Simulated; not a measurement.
# Run report: CH4Si, geometry relaxation

System: CH4Si, multiplicity 3, SMILES [CH][SiH3].
Method: CCSD(T)/ANO-RCC-VDZ, ROHF, sfX2C.

The geometry comes from this level: GFN2-xTB. Figures and captions count atoms from 1; the log counts them from 0 in places.

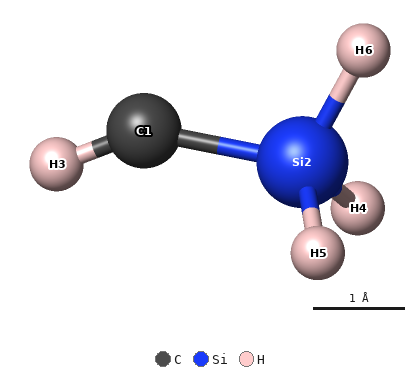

Figure 1. The input geometry (ball-and-stick view, seen at a tilt; atoms are numbered from 1 in the order of the input).

### Input file
```yaml
crystal:
  periodic: [false, false, false]
  atoms:
    - symbol: C
      position_ang: [0.667310, -0.852170, 0.734600]
    - symbol: Si
      position_ang: [-0.258900, 0.404300, -0.178590]
    - symbol: H
      position_ang: [1.137890, -1.813490, 0.730980]
    - symbol: H
      position_ang: [-1.544120, -0.143200, -0.644620]
    - symbol: H
      position_ang: [0.511450, 0.860970, -1.347520]
    - symbol: H
      position_ang: [-0.513620, 1.543590, 0.705170]
basis:
  gaussian:
    orbitals: ANO-RCC-VDZ.json
    fitting: {mean_field: def2-universal-jkfit}
    nuclear_model: gaussian
magnetization: {spin_polarized: false, initial_magnetization: 2}
correlation: {method: ccsd_t, frozen_orbitals: {C: 1, H: 0, Si: 5}, diis_vectors: 3}
relax: {escape_saddle: false}
```

Machine: 1 thread of Arm Neoverse V2, 128 GiB of memory available, shared host.

Command:
```bash
dft run input.yaml --threads 1 --pin off --max-ram 2610MiB --events-out events.jsonl --progress --plain --runs-dir runs
```

### Log
```
The last accepted step is kept in runs//last_step.txt (removed where the run ends without a failure and the disk answers)
Functional definition: HF
  name "HF"
  exchange = exact_x
  correlation = 0
275 factors; integrals over basis functions are off by at most 3.7e-2 eV
mean field evaluation 1: about -8967.3349 eV, gradient 1.3e1 eV
mean field evaluation 2: about -8968.7014 eV, gradient 4.5e0 eV
mean field evaluation 4: about -8968.8463 eV, gradient 3.1e-1 eV
mean field evaluation 8: about -8967.3352 eV, gradient 1.3e1 eV
mean field -8968.84762671 eV, -329.5990709782 hartree, gradient 7.0e-7 eV, S^2 2.000000; 0 other end points of the search recorded, 0 dependent functions left out
mean field evaluation 16: about -8969.0196 eV, gradient 5.8e-1 eV
6 core orbitals not correlated: weight in the atoms' cores, before any rotation towards them, 1.000 or more for the frozen orbitals, at most 0.000 for the correlated occupied ones
reference -8968.84762671 eV, -329.5990709782 hartree; 7, 5 occupied and 17, 19 virtual orbitals, 275 factors
second order -2.76543589 eV of doubles, -0.08714284 eV of singles
cycle   1  -3.44170715 eV  change   -5.9e-1 eV  update   6.4e-2
cycle   2  -3.72423777 eV  change   -2.8e-1 eV  update   2.7e-2
cycle   3  -3.74450127 eV  change   -2.0e-2 eV  update   8.3e-3
cycle   4  -3.74528707 eV  change   -7.9e-4 eV  update   3.5e-3
cycle   5  -3.74579850 eV  change   -5.1e-4 eV  update   1.4e-3
cycle   6  -3.74592669 eV  change   -1.3e-4 eV  update   5.6e-4
cycle   7  -3.74630140 eV  change   -3.7e-4 eV  update   2.1e-4
cycle   8  -3.74661778 eV  change   -3.2e-4 eV  update   1.0e-4
cycle   9  -3.74666454 eV  change   -4.7e-5 eV  update   3.8e-5
cycle  10  -3.74666248 eV  change    2.1e-6 eV  update   1.8e-5
cycle  11  -3.74665802 eV  change    4.5e-6 eV  update   6.8e-6
cycle  12  -3.74665823 eV  change   -2.1e-7 eV  update   2.7e-6
perturbative correction -0.05821462 eV, -0.0021393478 hartree
the calculation of the forces begins
relax step   1: F+E_penalty+E_count = -8972.65249956 eV  Δ(F+E_penalty+E_count) = +0.000e0 eV  max|allowed force component| = 8.557e-1 eV/Å  Δτ_max = 0.0000 Å  (37 SCF iters, accepted)
these checks for a lower state are left out or cut short: starts, cluster_reference, orbital_swaps, neighbouring_geometries, increment
275 factors; integrals over basis functions are off by at most 4.0e-2 eV
mean field -8968.87691652 eV, -329.6001473591 hartree, gradient 2.6e-6 eV, S^2 2.000000; 0 other end points of the search recorded, 0 dependent functions left out
6 core orbitals not correlated: weight in the atoms' cores, before any rotation towards them, 1.000 or more for the frozen orbitals, at most 0.000 for the correlated occupied ones
reference -8968.87691652 eV, -329.6001473591 hartree; 7, 5 occupied and 17, 19 virtual orbitals, 275 factors
second order -2.81599242 eV of doubles, -0.08626867 eV of singles
cycle   1  -3.50861915 eV  change   -6.0e-1 eV  update   6.6e-2
cycle   2  -3.80408339 eV  change   -3.0e-1 eV  update   2.8e-2
cycle   3  -3.82526587 eV  change   -2.1e-2 eV  update   8.4e-3
cycle   4  -3.82650438 eV  change   -1.2e-3 eV  update   3.6e-3
cycle   5  -3.82710709 eV  change   -6.0e-4 eV  update   1.5e-3
cycle   6  -3.82724746 eV  change   -1.4e-4 eV  update   6.0e-4
cycle   7  -3.82765147 eV  change   -4.0e-4 eV  update   2.3e-4
cycle   8  -3.82799349 eV  change   -3.4e-4 eV  update   1.1e-4
cycle   9  -3.82804778 eV  change   -5.4e-5 eV  update   4.3e-5
cycle  10  -3.82804723 eV  change    5.5e-7 eV  update   2.1e-5
cycle  11  -3.82804244 eV  change    4.8e-6 eV  update   8.2e-6
cycle  12  -3.82804267 eV  change   -2.3e-7 eV  update   3.3e-6
cycle  13  -3.82804384 eV  change   -1.2e-6 eV  update   1.7e-6
perturbative correction -0.06126395 eV, -0.0022514087 hartree
the calculation of the forces begins
relax step   2: F+E_penalty+E_count = -8972.76622432 eV  Δ(F+E_penalty+E_count) = -1.137e-1 eV  max|allowed force component| = 3.964e-1 eV/Å  Δτ_max = 0.0562 Å  (24 SCF iters, accepted)
these checks for a lower state are left out or cut short: starts, cluster_reference, orbital_swaps, neighbouring_geometries, increment
275 factors; integrals over basis functions are off by at most 4.1e-2 eV
mean field -8968.85848205 eV, -329.5994699046 hartree, gradient 1.3e-6 eV, S^2 2.000000; 0 other end points of the search recorded, 0 dependent functions left out
6 core orbitals not correlated: weight in the atoms' cores, before any rotation towards them, 1.000 or more for the frozen orbitals, at most 0.000 for the correlated occupied ones
reference -8968.85848205 eV, -329.5994699046 hartree; 7, 5 occupied and 17, 19 virtual orbitals, 275 factors
second order -2.83962244 eV of doubles, -0.08401989 eV of singles
cycle   1  -3.53729668 eV  change   -6.1e-1 eV  update   6.7e-2
cycle   2  -3.83815494 eV  change   -3.0e-1 eV  update   2.8e-2
cycle   3  -3.85952545 eV  change   -2.1e-2 eV  update   8.4e-3
cycle   4  -3.86098185 eV  change   -1.5e-3 eV  update   3.6e-3
cycle   5  -3.86163864 eV  change   -6.6e-4 eV  update   1.5e-3
cycle   6  -3.86179262 eV  change   -1.5e-4 eV  update   6.0e-4
cycle   7  -3.86220869 eV  change   -4.2e-4 eV  update   2.3e-4
cycle   8  -3.86255451 eV  change   -3.5e-4 eV  update   1.1e-4
cycle   9  -3.86261419 eV  change   -6.0e-5 eV  update   4.5e-5
cycle  10  -3.86261716 eV  change   -3.0e-6 eV  update   2.2e-5
cycle  11  -3.86261272 eV  change    4.4e-6 eV  update   9.0e-6
cycle  12  -3.86261267 eV  change    5.1e-8 eV  update   3.7e-6
cycle  13  -3.86261382 eV  change   -1.2e-6 eV  update   1.9e-6
perturbative correction -0.06273777 eV, -0.0023055704 hartree
the calculation of the forces begins
relax step   3: F+E_penalty+E_count = -8972.78383364 eV  Δ(F+E_penalty+E_count) = -1.761e-2 eV  max|allowed force component| = 1.038e-1 eV/Å  Δτ_max = 0.0199 Å  (24 SCF iters, accepted)
these checks for a lower state are left out or cut short: starts, cluster_reference, orbital_swaps, neighbouring_geometries, increment
275 factors; integrals over basis functions are off by at most 4.1e-2 eV
mean field -8968.86641473 eV, -329.5997614255 hartree, gradient 1.6e-6 eV, S^2 2.000000; 0 other end points of the search recorded, 0 dependent functions left out
6 core orbitals not correlated: weight in the atoms' cores, before any rotation towards them, 1.000 or more for the frozen orbitals, at most 0.000 for the correlated occupied ones
reference -8968.86641473 eV, -329.5997614255 hartree; 7, 5 occupied and 17, 19 virtual orbitals, 275 factors
second order -2.84269295 eV of doubles, -0.07804818 eV of singles
cycle   1  -3.53201553 eV  change   -6.1e-1 eV  update   6.7e-2
cycle   2  -3.83098925 eV  change   -3.0e-1 eV  update   2.8e-2
cycle   3  -3.85234085 eV  change   -2.1e-2 eV  update   8.3e-3
cycle   4  -3.85376741 eV  change   -1.4e-3 eV  update   3.6e-3
cycle   5  -3.85441066 eV  change   -6.4e-4 eV  update   1.5e-3
cycle   6  -3.85456676 eV  change   -1.6e-4 eV  update   6.1e-4
cycle   7  -3.85498782 eV  change   -4.2e-4 eV  update   2.3e-4
cycle   8  -3.85533485 eV  change   -3.5e-4 eV  update   1.1e-4
cycle   9  -3.85539534 eV  change   -6.0e-5 eV  update   4.4e-5
cycle  10  -3.85539891 eV  change   -3.6e-6 eV  update   2.2e-5
cycle  11  -3.85539441 eV  change    4.5e-6 eV  update   9.0e-6
cycle  12  -3.85539436 eV  change    5.2e-8 eV  update   3.8e-6
cycle  13  -3.85539544 eV  change   -1.1e-6 eV  update   1.9e-6
perturbative correction -0.06290634 eV, -0.0023117655 hartree
the calculation of the forces begins
relax step   4: F+E_penalty+E_count = -8972.78471652 eV  Δ(F+E_penalty+E_count) = -8.829e-4 eV  max|allowed force component| = 1.006e-1 eV/Å  Δτ_max = 0.0331 Å  (24 SCF iters, accepted)
these checks for a lower state are left out or cut short: starts, cluster_reference, orbital_swaps, neighbouring_geometries, increment
275 factors; integrals over basis functions are off by at most 4.1e-2 eV
mean field evaluation 32: about -8968.8635 eV, gradient 2.8e-1 eV
mean field -8968.86435013 eV, -329.5996855528 hartree, gradient 2.3e-6 eV, S^2 2.000000; 0 other end points of the search recorded, 0 dependent functions left out
6 core orbitals not correlated: weight in the atoms' cores, before any rotation towards them, 1.000 or more for the frozen orbitals, at most 0.000 for the correlated occupied ones
reference -8968.86435013 eV, -329.5996855528 hartree; 7, 5 occupied and 17, 19 virtual orbitals, 275 factors
second order -2.84122690 eV of doubles, -0.08032614 eV of singles
cycle   1  -3.53386021 eV  change   -6.1e-1 eV  update   6.7e-2
cycle   2  -3.83359540 eV  change   -3.0e-1 eV  update   2.8e-2
cycle   3  -3.85491579 eV  change   -2.1e-2 eV  update   8.3e-3
cycle   4  -3.85636118 eV  change   -1.4e-3 eV  update   3.6e-3
cycle   5  -3.85701385 eV  change   -6.5e-4 eV  update   1.5e-3
cycle   6  -3.85717147 eV  change   -1.6e-4 eV  update   6.0e-4
cycle   7  -3.85759144 eV  change   -4.2e-4 eV  update   2.3e-4
cycle   8  -3.85793671 eV  change   -3.5e-4 eV  update   1.1e-4
cycle   9  -3.85799743 eV  change   -6.1e-5 eV  update   4.4e-5
cycle  10  -3.85800132 eV  change   -3.9e-6 eV  update   2.2e-5
cycle  11  -3.85799697 eV  change    4.4e-6 eV  update   9.1e-6
cycle  12  -3.85799687 eV  change    9.9e-8 eV  update   3.8e-6
cycle  13  -3.85799802 eV  change   -1.2e-6 eV  update   1.9e-6
perturbative correction -0.06281199 eV, -0.0023082979 hartree
the calculation of the forces begins
relax step   5: F+E_penalty+E_count = -8972.78516014 eV  Δ(F+E_penalty+E_count) = -4.436e-4 eV  max|allowed force component| = 1.735e-2 eV/Å  Δτ_max = 0.0115 Å  (23 SCF iters, accepted)
these checks for a lower state are left out or cut short: starts, cluster_reference, orbital_swaps, neighbouring_geometries, increment
275 factors; integrals over basis functions are off by at most 4.1e-2 eV
mean field -8968.86501583 eV, -329.5997100166 hartree, gradient 1.9e-6 eV, S^2 2.000000; 0 other end points of the search recorded, 0 dependent functions left out
6 core orbitals not correlated: weight in the atoms' cores, before any rotation towards them, 1.000 or more for the frozen orbitals, at most 0.000 for the correlated occupied ones
reference -8968.86501583 eV, -329.5997100166 hartree; 7, 5 occupied and 17, 19 virtual orbitals, 275 factors
second order -2.84123539 eV of doubles, -0.08006529 eV of singles
cycle   1  -3.53342654 eV  change   -6.1e-1 eV  update   6.7e-2
cycle   2  -3.83300454 eV  change   -3.0e-1 eV  update   2.8e-2
cycle   3  -3.85431679 eV  change   -2.1e-2 eV  update   8.3e-3
cycle   4  -3.85575698 eV  change   -1.4e-3 eV  update   3.6e-3
cycle   5  -3.85640747 eV  change   -6.5e-4 eV  update   1.5e-3
cycle   6  -3.85656432 eV  change   -1.6e-4 eV  update   6.0e-4
cycle   7  -3.85698380 eV  change   -4.2e-4 eV  update   2.3e-4
cycle   8  -3.85732923 eV  change   -3.5e-4 eV  update   1.1e-4
cycle   9  -3.85738976 eV  change   -6.1e-5 eV  update   4.4e-5
cycle  10  -3.85739351 eV  change   -3.8e-6 eV  update   2.2e-5
cycle  11  -3.85738917 eV  change    4.3e-6 eV  update   9.0e-6
cycle  12  -3.85738909 eV  change    7.6e-8 eV  update   3.8e-6
cycle  13  -3.85739026 eV  change   -1.2e-6 eV  update   1.9e-6
perturbative correction -0.06281389 eV, -0.0023083678 hartree
the calculation of the forces begins
relax step   6: F+E_penalty+E_count = -8972.78521997 eV  Δ(F+E_penalty+E_count) = -5.983e-5 eV  max|allowed force component| = 2.401e-3 eV/Å  Δτ_max = 0.0042 Å  (20 SCF iters, accepted)
275 factors; integrals over basis functions are off by at most 4.1e-2 eV
mean field -8968.86501583 eV, -329.5997100166 hartree, gradient 1.9e-6 eV, S^2 2.000000; 1 other end points of the search recorded, 0 dependent functions left out
6 core orbitals not correlated: weight in the atoms' cores, before any rotation towards them, 1.000 or more for the frozen orbitals, at most 0.000 for the correlated occupied ones
reference -8968.86501583 eV, -329.5997100166 hartree; 7, 5 occupied and 17, 19 virtual orbitals, 275 factors
second order -2.84123539 eV of doubles, -0.08006529 eV of singles
cycle   1  -3.53342654 eV  change   -6.1e-1 eV  update   6.7e-2
cycle   2  -3.83300454 eV  change   -3.0e-1 eV  update   2.8e-2
cycle   3  -3.85431679 eV  change   -2.1e-2 eV  update   8.3e-3
cycle   4  -3.85575698 eV  change   -1.4e-3 eV  update   3.6e-3
cycle   5  -3.85640747 eV  change   -6.5e-4 eV  update   1.5e-3
cycle   6  -3.85656432 eV  change   -1.6e-4 eV  update   6.0e-4
cycle   7  -3.85698380 eV  change   -4.2e-4 eV  update   2.3e-4
cycle   8  -3.85732923 eV  change   -3.5e-4 eV  update   1.1e-4
cycle   9  -3.85738976 eV  change   -6.1e-5 eV  update   4.4e-5
cycle  10  -3.85739351 eV  change   -3.7e-6 eV  update   2.2e-5
cycle  11  -3.85738916 eV  change    4.4e-6 eV  update   9.0e-6
cycle  12  -3.85738909 eV  change    7.2e-8 eV  update   3.8e-6
cycle  13  -3.85739026 eV  change   -1.2e-6 eV  update   1.9e-6
```

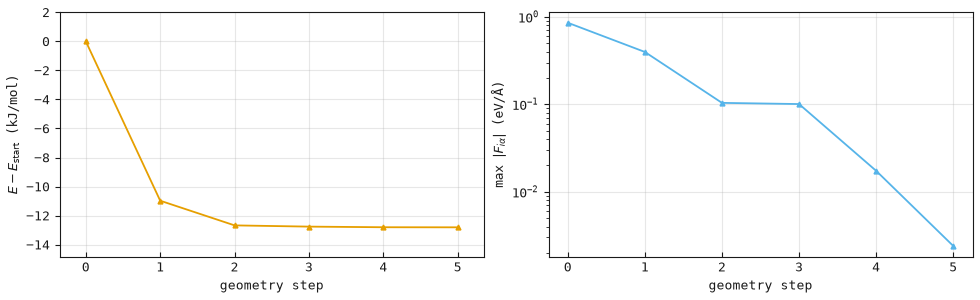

Figure 2. Progress of the relaxation, step by step (the first geometry is step 0 here and step 1 in the log).

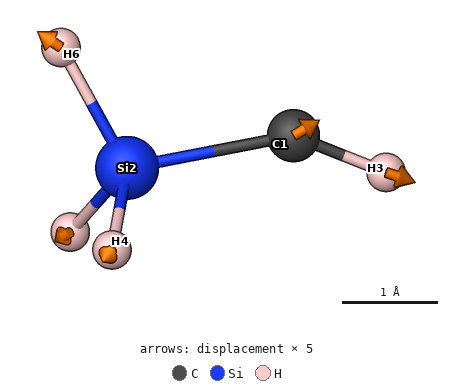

Figure 3. The starting structure with the displacements as orange arrows, magnified 5 times (ball-and-stick view, seen at an oblique angle). The two geometries are laid on each other by the best rigid fit. Over 5 geometry steps the energy falls by 12.8 kJ/mol. The largest force component goes from 0.86 to 0.0024 eV/Å. H3 moves most after the best rigid fit: 0.069 Å. Largest moves by element: H 0.069 Å, C 0.067 Å, Si 0.015 Å. Distances before and after: C1–Si2 1.808 → 1.886 Å, Si2–H6 1.464 → 1.512 Å, Si2–H4 1.473 → 1.516 Å, C1–H3 1.070 → 1.099 Å. Among the angles that change: Si2–C1–H3 147.9° → 144.8°. (Atoms are counted from 1 in the order of the input.)

```
perturbative correction -0.06281389 eV, -0.0023083678 hartree
the calculation of the forces begins
Total energy: -8972.78521997 eV, -329.7437748617 hartree
Relativity: scalar
Atom 0 at     0.699692    -0.882509     0.784783 Å, force    -0.001194     0.002401    -0.000182 eV/Å
Atom 1 at    -0.266448     0.416819    -0.182758 Å, force     0.000381    -0.000413     0.000490 eV/Å
Atom 2 at     1.168387    -1.875081     0.733581 Å, force     0.000902    -0.001931     0.000001 eV/Å
Atom 3 at    -1.589077    -0.146496    -0.665210 Å, force    -0.000153     0.000137     0.000030 eV/Å
Atom 4 at     0.524561     0.886728    -1.388137 Å, force    -0.000026     0.000230    -0.000019 eV/Å
Atom 5 at    -0.537105     1.600539     0.717761 Å, force     0.000090    -0.000424    -0.000320 eV/Å
Dipole moment:    -0.009069    -0.048243    -0.095931 e Å
```

### Trajectory as extended XYZ (Å, eV, eV/Å), 6 frames, from step=1 to step=6
```
6
Properties=species:S:1:pos:R:3:forces:R:3 step=1 energy=-8972.65250
C     0.6673   -0.8522    0.7346    0.4644  -0.3549   0.8557
Si   -0.2589    0.4043   -0.1786   -0.3604   0.4347  -0.4241
H     1.1379   -1.8135    0.7310    0.4207  -0.8501   0.0106
H    -1.5441   -0.1432   -0.6446   -0.7361  -0.2612  -0.2838
H     0.5114    0.8610   -1.3475    0.3962   0.2927  -0.6721
H    -0.5136    1.5436    0.7052   -0.1848   0.7387   0.5137
6
Properties=species:S:1:pos:R:3:forces:R:3 step=2 energy=-8972.76622
C     0.6870   -0.8792    0.7535    0.2426  -0.2202   0.3964
Si   -0.2601    0.4066   -0.1787   -0.2595   0.3151  -0.3066
H     1.1663   -1.8574    0.7516    0.1113  -0.2452  -0.0264
H    -1.5779   -0.1362   -0.6622   -0.1848  -0.0885  -0.0602
H     0.5135    0.8857   -1.3773    0.1217   0.0614  -0.1657
H    -0.5288    1.5805    0.7132   -0.0312   0.1774   0.1625
6
Properties=species:S:1:pos:R:3:forces:R:3 step=3 energy=-8972.78383
C     0.6956   -0.8872    0.7670    0.0544  -0.0388   0.1038
Si   -0.2668    0.4145   -0.1869   -0.0575   0.0656  -0.0743
H     1.1761   -1.8740    0.7566   -0.0033  -0.0190  -0.0370
H    -1.5945   -0.1399   -0.6685    0.0144   0.0042   0.0024
H     0.5209    0.8938   -1.3919   -0.0087  -0.0070   0.0104
H    -0.5312    1.5928    0.7237    0.0007  -0.0051  -0.0053
6
Properties=species:S:1:pos:R:3:forces:R:3 step=4 energy=-8972.78472
C     0.7000   -0.8772    0.7935    0.0368  -0.1006  -0.0366
Si   -0.2654    0.4148   -0.1827   -0.0202   0.0494   0.0115
H     1.1647   -1.8731    0.7255   -0.0178   0.0555   0.0278
H    -1.5883   -0.1479   -0.6658    0.0052  -0.0063   0.0035
H     0.5249    0.8851   -1.3886    0.0038  -0.0070   0.0039
H    -0.5359    1.5983    0.7182   -0.0078   0.0090  -0.0100
6
Properties=species:S:1:pos:R:3:forces:R:3 step=5 energy=-8972.78516
C     0.7000   -0.8838    0.7841   -0.0035   0.0112   0.0056
Si   -0.2665    0.4179   -0.1811    0.0061  -0.0174  -0.0070
H     1.1688   -1.8766    0.7324   -0.0042   0.0067  -0.0025
H    -1.5878   -0.1469   -0.6644   -0.0064   0.0008   0.0003
H     0.5247    0.8857   -1.3869    0.0026   0.0052  -0.0028
H    -0.5392    1.6037    0.7160    0.0053  -0.0066   0.0063
6
Properties=species:S:1:pos:R:3:forces:R:3 step=6 energy=-8972.78522
C     0.6997   -0.8825    0.7848   -0.0012   0.0024  -0.0002
Si   -0.2664    0.4168   -0.1828    0.0004  -0.0004   0.0005
H     1.1684   -1.8751    0.7336    0.0009  -0.0019   0.0000
H    -1.5891   -0.1465   -0.6652   -0.0002   0.0001   0.0000
H     0.5246    0.8867   -1.3881    0.0000   0.0002   0.0000
H    -0.5371    1.6005    0.7178    0.0001  -0.0004  -0.0003
```

### Key numbers

```tsv
quantity	value
outcome	converged
total energy	−329.743775 hartree
SCF energy	−329.599710 hartree
MP2 energy	−329.707066 hartree
CCSD energy	−329.741466 hartree
correlation energy	−0.144065 hartree
(T) correction	−0.002308 hartree
basis functions	30
largest force	0.003 eV/Å
T1 diagnostic	0.022
⟨S²⟩	2.000
SCF solution under orbital rotations	stable
wall time	7.2 s
peak memory	0.098 GiB
```
